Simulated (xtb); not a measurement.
## Geometry relaxation of CH₅FSi₂ (part 3 of 3)

Continued. System: CH₅FSi₂. Method: GFN2-xTB (xtb 6.7.1).  The settings are looser than a standard set-up, so the numbers are not reference values.

Geometry of the input (Å):
```
F  -0.7034  -0.1973  -2.1230
Si -0.1063  1.1164  -1.3911
C  1.0413  0.1077  -0.0938
Si -0.3505  -0.6542  0.9638
H  -1.2248  1.3329  -0.5014
H  1.5741  0.8438  0.6034
H  1.7103  -0.6623  -0.5617
H  -1.0593  -1.7357  0.7232
H  -0.8342  0.0500  2.2302
```

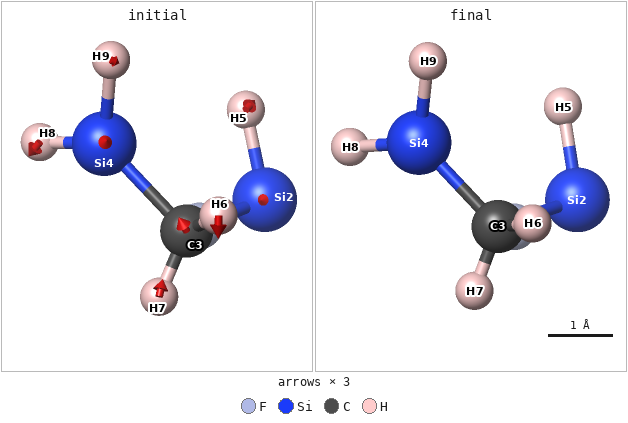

**Figure 1.** Before (left) and after (right) the relaxation, at one scale (ball-and-stick view, seen at a tilt). The red arrows give the displacements, magnified 3 times. The largest move after the best rigid fit is that of H6, 0.12 Å. Largest moves by element: H 0.12 Å, C 0.10 Å, Si 0.08 Å, F 0.02 Å. Among the contacts that change: Si4–H8 1.315 → 1.454 Å, C3–Si4 1.907 → 1.827 Å, Si4–H9 1.528 → 1.454 Å, C3–H6 1.145 → 1.087 Å. Among the angles that change: Si4–C3–H6 105.0° → 114.3°, Si2–C3–H7 114.6° → 108.3°, H6–C3–H7 114.7° → 108.7°. After 5 geometry steps the energy has fallen by 0.558 eV. (Atoms are counted from 1 in the order of the input.)

Key numbers

| quantity | value |
| --- | --- |
| outcome | converged |
| electrons treated | 24 |
| total energy | −12.833272 hartree |
| dispersion energy | −0.006459 hartree |
| basis functions | 33 |
| HOMO | −8.04 eV |
| LUMO | −6.98 eV |
| dipole moment | 3.86 D |
| hardware | 1 thread of Intel Xeon @ 2.70GHz, 189 GiB of memory available, shared host |
| peak memory | 0.071 GiB |

Remarks

Settings noted for this run: method = gfn2-xtb; task = optimise; opt_level = loose; x = {}; partner = base. These settings are looser than, or depart from, a standard set-up, so the numbers are not reference values for this system.

Cost: the xtb run behind this (9 atoms in its input) needed 0.1 s on one thread of Intel Xeon at 2.7 GHz. Command: `xtb mol.xyz --gfn2 -o loose > xtb.out 2> xtb.err`. The machine was shared with other jobs.
